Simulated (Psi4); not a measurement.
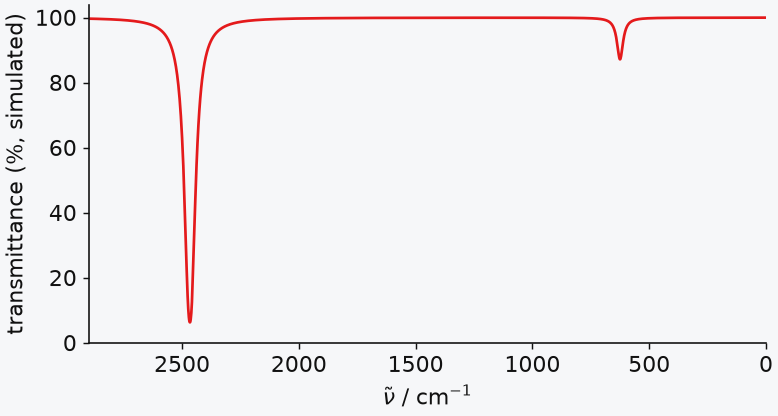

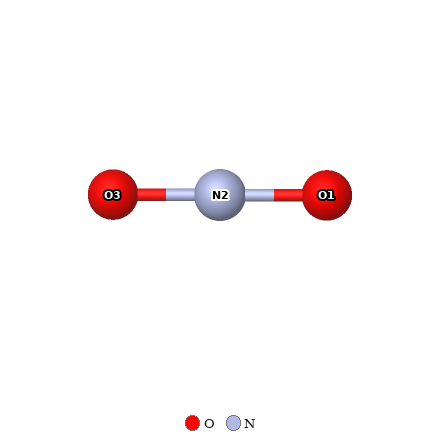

Infrared spectrum of NO₂⁺ (nitryl ion), SMILES O=[N+]=O. Unscaled harmonic wavenumbers and double-harmonic intensities, r2SCAN/aug-cc-pVDZ (dispersion D4), Psi4 1.11, at a geometry relaxed at this level, isolated molecule. Modes within 2 cm⁻¹ of each other count as one line, with their intensities summed. Lorentzian lines of 30 cm⁻¹ full width. Close modes add up in the curve.

Question: List the modes.

Answer:
| cm⁻¹ | km/mol |
| --- | --- |
| 625.0 (×2) | 14.5 |
| 1436.1 | 0.0 |
| 2466.4 | 293.0 |

Caveats: double-zeta basis.

Cost: the Psi4 run behind this (3 atoms in its input) took 24 s of wall time on one thread of Intel Xeon 6975P-C (Granite Rapids). The host was shared, so the time is rough.
